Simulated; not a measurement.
**SiN$_{2}$H$_{5}$: geometry relaxation**

SiN$_{2}$H$_{5}$, multiplicity 2, SMILES N[SiH]N, computed with HF/6-31G*, UHF.

The geometry comes from this level: PBE0-D4/def2-TZVP. Figures and captions count atoms from 1; the log counts them from 0 in places.

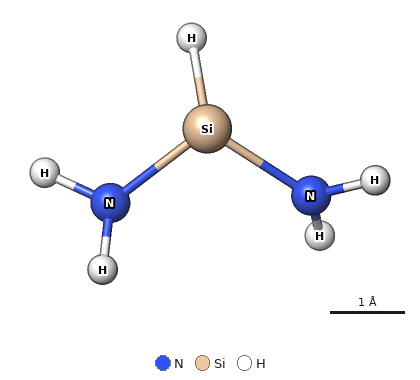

*The input geometry (ball-and-stick view, seen at a tilt).*

Bond lengths as drawn: H–N 1.00 to 1.01 Å, H–Si 1.50 Å and N–Si 1.71 to 1.72 Å.

The input:
```yaml
crystal:
  periodic: [false, false, false]
  atoms:
    - symbol: N
      position_ang: [-1.027000, 0.622100, -0.768300]
    - symbol: Si
      position_ang: [0.527700, 0.579900, -0.050700]
    - symbol: "N"
      position_ang: [0.789500, -1.052600, 0.425100]
    - symbol: H
      position_ang: [-1.817900, 0.144500, -0.364600]
    - symbol: H
      position_ang: [-1.296600, 1.349400, -1.406800]
    - symbol: H
      position_ang: [0.716400, 1.354100, 1.225100]
    - symbol: H
      position_ang: [0.730800, -1.794000, -0.255200]
    - symbol: H
      position_ang: [1.468900, -1.260500, 1.139500]
basis:
  gaussian:
    orbitals: "6-31G*"
magnetization:
  spin_polarized: true
  initial_magnetization: 1
hamiltonian:
  xc: hf
relax:
  f_tol: 0.002
output: {orbitals: {seedname: orbitals}}
```

Hardware: 1 thread of Arm Neoverse V2, 24 GiB of memory available, shared host.

Launch command:
```bash
dft run molecule.yaml --threads 1 --pin off --max-ram 3480MiB --events-out events.jsonl --progress --plain --runs-dir runs
```

Output:
```
The last accepted step is kept in runs//last_step.txt (removed where the run ends without a failure and the disk answers)
Functional definition: HF
  name "HF"
  exchange = exact_x
  correlation = 0
663 factors; integrals over basis functions are off by at most 5.6e-4 eV
mean field evaluation 1: about -10900.7919 eV, gradient 2.8e1 eV
mean field evaluation 2: about -10900.8397 eV, gradient 2.8e1 eV
mean field evaluation 4: about -10904.2155 eV, gradient 2.3e0 eV
mean field evaluation 8: about -10904.2760 eV, gradient 2.3e-1 eV
mean field -10904.27747336 eV, -400.7248059614 hartree, gradient 4.3e-5 eV, S^2 0.754020; 0 other end points of the search recorded, 0 dependent functions left out
the calculation of the forces begins
reference -10904.27747336 eV, -400.7248059614 hartree; 17, 16 occupied and 42, 43 virtual orbitals, 663 factors
relax step   1: F+E_penalty+E_count = -10904.27747336 eV  Δ(F+E_penalty+E_count) = +0.000e0 eV  max|allowed force component| = 5.617e-1 eV/Å  Δτ_max = 0.0000 Å  (42 SCF iters, accepted)
these checks for a lower state are left out or cut short: starts, cluster_reference, orbital_swaps, neighbouring_geometries, increment
663 factors; integrals over basis functions are off by at most 5.4e-4 eV
mean field evaluation 16: about -10904.2899 eV, gradient 2.8e-1 eV
mean field -10904.29024925 eV, -400.7252754667 hartree, gradient 2.4e-5 eV, S^2 0.753797; 0 other end points of the search recorded, 0 dependent functions left out
the calculation of the forces begins
reference -10904.29024925 eV, -400.7252754667 hartree; 17, 16 occupied and 42, 43 virtual orbitals, 663 factors
relax step   2: F+E_penalty+E_count = -10904.29024925 eV  Δ(F+E_penalty+E_count) = -1.278e-2 eV  max|allowed force component| = 1.658e-1 eV/Å  Δτ_max = 0.0194 Å  (36 SCF iters, accepted)
these checks for a lower state are left out or cut short: starts, cluster_reference, orbital_swaps, neighbouring_geometries, increment
663 factors; integrals over basis functions are off by at most 5.4e-4 eV
mean field -10904.29157261 eV, -400.7253240993 hartree, gradient 1.5e-5 eV, S^2 0.753801; 0 other end points of the search recorded, 0 dependent functions left out
the calculation of the forces begins
reference -10904.29157261 eV, -400.7253240993 hartree; 17, 16 occupied and 42, 43 virtual orbitals, 663 factors
relax step   3: F+E_penalty+E_count = -10904.29157261 eV  Δ(F+E_penalty+E_count) = -1.323e-3 eV  max|allowed force component| = 3.282e-2 eV/Å  Δτ_max = 0.0119 Å  (30 SCF iters, accepted)
these checks for a lower state are left out or cut short: starts, cluster_reference, orbital_swaps, neighbouring_geometries, increment
663 factors; integrals over basis functions are off by at most 5.4e-4 eV
mean field evaluation 32: about -10904.2917 eV, gradient 2.2e-5 eV
mean field -10904.29172347 eV, -400.7253296432 hartree, gradient 2.2e-5 eV, S^2 0.753795; 0 other end points of the search recorded, 0 dependent functions left out
the calculation of the forces begins
reference -10904.29172347 eV, -400.7253296432 hartree; 17, 16 occupied and 42, 43 virtual orbitals, 663 factors
relax step   4: F+E_penalty+E_count = -10904.29172347 eV  Δ(F+E_penalty+E_count) = -1.509e-4 eV  max|allowed force component| = 2.280e-2 eV/Å  Δτ_max = 0.0041 Å  (29 SCF iters, accepted)
these checks for a lower state are left out or cut short: starts, cluster_reference, orbital_swaps, neighbouring_geometries, increment
663 factors; integrals over basis functions are off by at most 5.5e-4 eV
mean field -10904.29161247 eV, -400.7253255639 hartree, gradient 2.6e-5 eV, S^2 0.753807; 0 other end points of the search recorded, 0 dependent functions left out
the calculation of the forces begins
reference -10904.29161247 eV, -400.7253255639 hartree; 17, 16 occupied and 42, 43 virtual orbitals, 663 factors
relax step   5: F+E_penalty+E_count = -10904.29161247 eV  Δ(F+E_penalty+E_count) = +1.110e-4 eV  max|allowed force component| = 3.957e-2 eV/Å  Δτ_max = 0.0124 Å  (37 SCF iters, rejected (line search))
these checks for a lower state are left out or cut short: starts, cluster_reference, orbital_swaps, neighbouring_geometries, increment
663 factors; integrals over basis functions are off by at most 5.5e-4 eV
mean field -10904.29185882 eV, -400.7253346170 hartree, gradient 9.6e-6 eV, S^2 0.753793; 0 other end points of the search recorded, 0 dependent functions left out
the calculation of the forces begins
reference -10904.29185882 eV, -400.7253346170 hartree; 17, 16 occupied and 42, 43 virtual orbitals, 663 factors
relax step   6: F+E_penalty+E_count = -10904.29185882 eV  Δ(F+E_penalty+E_count) = -1.353e-4 eV  max|allowed force component| = 6.439e-3 eV/Å  Δτ_max = 0.0061 Å  (30 SCF iters, accepted)
these checks for a lower state are left out or cut short: starts, cluster_reference, orbital_swaps, neighbouring_geometries, increment
663 factors; integrals over basis functions are off by at most 5.5e-4 eV
mean field -10904.29187276 eV, -400.7253351296 hartree, gradient 1.4e-5 eV, S^2 0.753786; 0 other end points of the search recorded, 0 dependent functions left out
the calculation of the forces begins
reference -10904.29187276 eV, -400.7253351296 hartree; 17, 16 occupied and 42, 43 virtual orbitals, 663 factors
relax step   7: F+E_penalty+E_count = -10904.29187276 eV  Δ(F+E_penalty+E_count) = -1.395e-5 eV  max|allowed force component| = 2.249e-3 eV/Å  Δτ_max = 0.0034 Å  (29 SCF iters, accepted)
these checks for a lower state are left out or cut short: starts, cluster_reference, orbital_swaps, neighbouring_geometries, increment
663 factors; integrals over basis functions are off by at most 5.5e-4 eV
mean field -10904.29187323 eV, -400.7253351468 hartree, gradient 3.0e-5 eV, S^2 0.753785; 0 other end points of the search recorded, 0 dependent functions left out
the calculation of the forces begins
reference -10904.29187323 eV, -400.7253351468 hartree; 17, 16 occupied and 42, 43 virtual orbitals, 663 factors
relax step   8: F+E_penalty+E_count = -10904.29187323 eV  Δ(F+E_penalty+E_count) = -4.668e-7 eV  max|allowed force component| = 1.584e-3 eV/Å  Δτ_max = 0.0004 Å  (24 SCF iters, accepted)
663 factors; integrals over basis functions are off by at most 5.5e-4 eV
mean field evaluation 64: about -10904.2866 eV, gradient 4.7e-1 eV
```

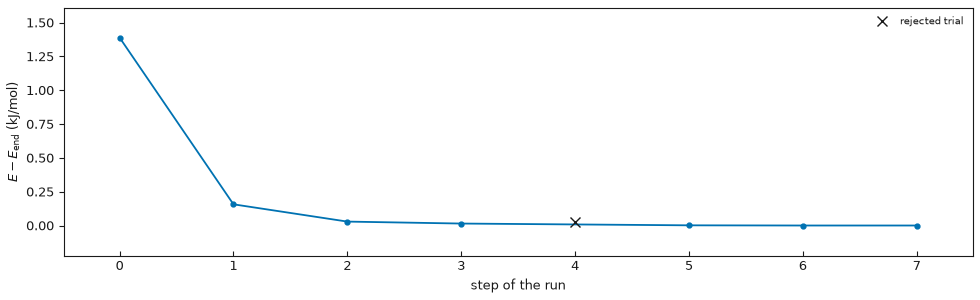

*Progress of the relaxation, step by step (the first geometry is step 0 here and step 1 in the log).*

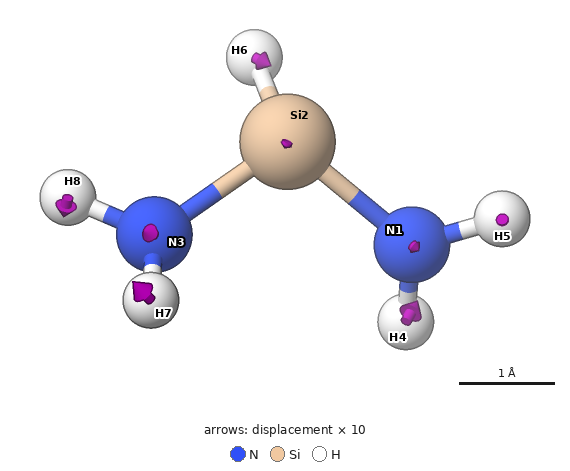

*The starting structure with the displacements as pink arrows, magnified 10 times (ball-and-stick view, seen at a tilt). The two geometries are laid on each other by the best rigid fit.*

H7 moves most after the best rigid fit: 0.033 Å. By element the largest moves are H 0.033 Å, N 0.021 Å, Si 0.008 Å. Distances before and after: Si2–H6 1.504 → 1.489 Å, N1–H4 1.008 → 0.999 Å, N1–H5 1.005 → 0.996 Å, N1–Si2 1.713 → 1.720 Å. Over 7 geometry steps the energy falls by 1.39 kJ/mol. Largest force component: 0.56 eV/Å at the start, 0.0016 eV/Å at the end. The line search rejected the trial step at point 4 (counted from 0) and went back. (Atoms are counted from 1 in the order of the input.)

```
mean field -10904.29187323 eV, -400.7253351468 hartree, gradient 3.0e-5 eV, S^2 0.753785; 1 other end points of the search recorded, 0 dependent functions left out
the calculation of the forces begins
reference -10904.29187323 eV, -400.7253351468 hartree; 17, 16 occupied and 42, 43 virtual orbitals, 663 factors
Total energy: -10904.29187323 eV, -400.7253351468 hartree
Atom 0 at    -1.033699     0.620765    -0.777379 Å, force     0.000491    -0.001102     0.001584 eV/Å
Atom 1 at     0.523601     0.573200    -0.047772 Å, force     0.000401     0.000612    -0.000229 eV/Å
Atom 2 at     0.807212    -1.061241     0.419125 Å, force    -0.000787     0.000124    -0.001330 eV/Å
Atom 3 at    -1.820196     0.174576    -0.352443 Å, force    -0.000418    -0.000014    -0.000312 eV/Å
Atom 4 at    -1.303801     1.350465    -1.399720 Å, force     0.000489     0.000129    -0.000141 eV/Å
Atom 5 at     0.705040     1.355623     1.205456 Å, force    -0.000131     0.000419     0.000098 eV/Å
Atom 6 at     0.764122    -1.795684    -0.255389 Å, force     0.000149    -0.000425     0.000225 eV/Å
Atom 7 at     1.449521    -1.274803     1.152222 Å, force    -0.000195     0.000258     0.000105 eV/Å
Dipole moment:    -0.048911    -0.115216    -0.057362 e Å
```

Trajectory as extended XYZ (Å, eV, eV/Å), 8 frames, from step=1 to step=8:
```
8
Properties=species:S:1:pos:R:3:forces:R:3 step=1 energy=-10904.27747
N    -1.0270    0.6221   -0.7683   -0.5617   0.1583  -0.2333
Si    0.5277    0.5799   -0.0507    0.0759   0.1454   0.3786
N     0.7895   -1.0526    0.4251    0.3560  -0.5202   0.0133
H    -1.8179    0.1445   -0.3646    0.3687   0.2451  -0.1784
H    -1.2966    1.3494   -1.4068    0.0474  -0.3229   0.2793
H     0.7164    1.3541    1.2251   -0.0173  -0.0779  -0.2579
H     0.7308   -1.7940   -0.2552    0.0521   0.3285   0.3354
H     1.4689   -1.2605    1.1395   -0.3212   0.0438  -0.3371
8
Properties=species:S:1:pos:R:3:forces:R:3 step=2 energy=-10904.29025
N    -1.0327    0.6225   -0.7717   -0.1658   0.0291  -0.0391
Si    0.5178    0.5737   -0.0379    0.1373   0.0610   0.0158
N     0.7968   -1.0625    0.4254    0.0776  -0.0832   0.0438
H    -1.8229    0.1614   -0.3670    0.0574   0.0399  -0.0221
H    -1.2975    1.3488   -1.4022    0.0075  -0.0528   0.0475
H     0.7154    1.3649    1.2124   -0.0459  -0.0638  -0.0480
H     0.7502   -1.7946   -0.2544    0.0018   0.0731   0.0592
H     1.4647   -1.2712    1.1395   -0.0698  -0.0034  -0.0571
8
Properties=species:S:1:pos:R:3:forces:R:3 step=3 energy=-10904.29157
N    -1.0332    0.6237   -0.7725   -0.0207   0.0074  -0.0328
Si    0.5228    0.5732   -0.0454    0.0255  -0.0037   0.0227
N     0.7996   -1.0623    0.4243    0.0173   0.0172   0.0002
H    -1.8203    0.1662   -0.3624   -0.0078  -0.0101   0.0214
H    -1.3013    1.3507   -1.3982   -0.0086   0.0130  -0.0140
H     0.7091    1.3568    1.2063   -0.0001   0.0022   0.0005
H     0.7579   -1.7941   -0.2528   -0.0049  -0.0154  -0.0125
H     1.4573   -1.2713    1.1449   -0.0006  -0.0107   0.0146
8
Properties=species:S:1:pos:R:3:forces:R:3 step=4 energy=-10904.29172
N    -1.0339    0.6237   -0.7733   -0.0016   0.0046  -0.0196
Si    0.5232    0.5732   -0.0460    0.0025  -0.0147   0.0089
N     0.8017   -1.0625    0.4230    0.0111   0.0228  -0.0044
H    -1.8210    0.1689   -0.3596   -0.0039  -0.0069   0.0160
H    -1.3025    1.3504   -1.3993   -0.0040   0.0079  -0.0076
H     0.7085    1.3566    1.2057    0.0009   0.0028   0.0042
H     0.7612   -1.7946   -0.2541   -0.0036  -0.0093  -0.0060
H     1.4546   -1.2727    1.1477   -0.0015  -0.0073   0.0085
8
Properties=species:S:1:pos:R:3:forces:R:3 step=5 energy=-10904.29161 accepted=F
N    -1.0312    0.6167   -0.7825   -0.0052  -0.0034   0.0184
Si    0.5223    0.5749   -0.0446    0.0396  -0.0141  -0.0307
N     0.8107   -1.0599    0.4178   -0.0087   0.0185   0.0326
H    -1.8178    0.1774   -0.3512   -0.0203  -0.0064  -0.0020
H    -1.3013    1.3503   -1.4000   -0.0009   0.0063  -0.0070
H     0.6977    1.3566    1.2096   -0.0059  -0.0025   0.0084
H     0.7522   -1.7987   -0.2502    0.0016   0.0028  -0.0257
H     1.4591   -1.2744    1.1451   -0.0002  -0.0012   0.0060
8
Properties=species:S:1:pos:R:3:forces:R:3 step=6 energy=-10904.29186
N    -1.0335    0.6214   -0.7766   -0.0004  -0.0002  -0.0005
Si    0.5236    0.5735   -0.0468   -0.0044  -0.0035  -0.0026
N     0.8056   -1.0614    0.4204    0.0064   0.0027   0.0016
H    -1.8202    0.1726   -0.3548    0.0032   0.0014   0.0014
H    -1.3033    1.3505   -1.3998    0.0001  -0.0001   0.0002
H     0.7057    1.3560    1.2062   -0.0003   0.0007   0.0008
H     0.7616   -1.7956   -0.2545   -0.0005   0.0008  -0.0007
H     1.4523   -1.2740    1.1500   -0.0040  -0.0017  -0.0004
8
Properties=species:S:1:pos:R:3:forces:R:3 step=7 energy=-10904.29187
N    -1.0335    0.6206   -0.7773   -0.0003   0.0003   0.0003
Si    0.5238    0.5734   -0.0476   -0.0020  -0.0022  -0.0011
N     0.8070   -1.0612    0.4191    0.0022   0.0014   0.0015
H    -1.8200    0.1746   -0.3522    0.0003   0.0001  -0.0006
H    -1.3037    1.3501   -1.3999    0.0003   0.0002   0.0000
H     0.7048    1.3559    1.2056    0.0007   0.0000   0.0006
H     0.7638   -1.7956   -0.2555    0.0000   0.0005   0.0002
H     1.4496   -1.2748    1.1520   -0.0011  -0.0003  -0.0010
8
Properties=species:S:1:pos:R:3:forces:R:3 step=8 energy=-10904.29187
N    -1.0337    0.6208   -0.7774    0.0005  -0.0011   0.0016
Si    0.5236    0.5732   -0.0478    0.0004   0.0006  -0.0002
N     0.8072   -1.0612    0.4191   -0.0008   0.0001  -0.0013
H    -1.8202    0.1746   -0.3524   -0.0004   0.0000  -0.0003
H    -1.3038    1.3505   -1.3997    0.0005   0.0001  -0.0001
H     0.7050    1.3556    1.2055   -0.0001   0.0004   0.0001
H     0.7641   -1.7957   -0.2554    0.0001  -0.0004   0.0002
H     1.4495   -1.2748    1.1522   -0.0002   0.0003   0.0001
```

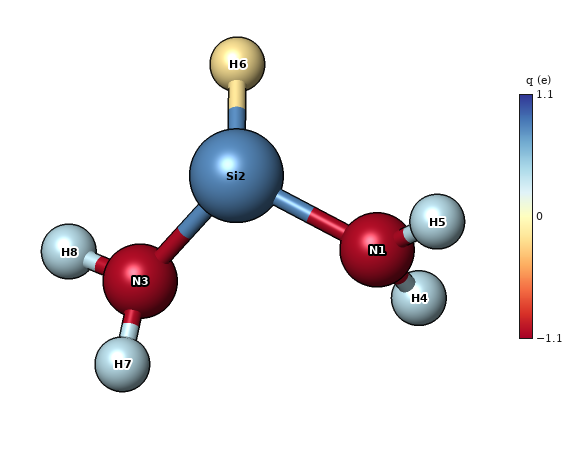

*Mulliken charges, as the colour of each atom (ball-and-stick view, seen at a tilt; atoms are numbered from 1 in the order of the input; Mulliken charges depend strongly on the basis).*

By element: N −1.04 to −1.03, Si +0.79 and H −0.18 to +0.37 e.

Summary:

| quantity | value |
| --- | --- |
| outcome | converged |
| total energy | −400.725335 hartree |
| basis functions | 59 |
| largest force | 0.002 eV/Å |
| ⟨S²⟩ | 0.754 |
| SCF solution under orbital rotations | stable |
| HOMO (either spin) | −7.79 eV |
| LUMO (either spin) | 2.56 eV |
| dipole moment | 0.66 D |
| wall time | 6.6 s |
| peak memory | 0.11 GiB |
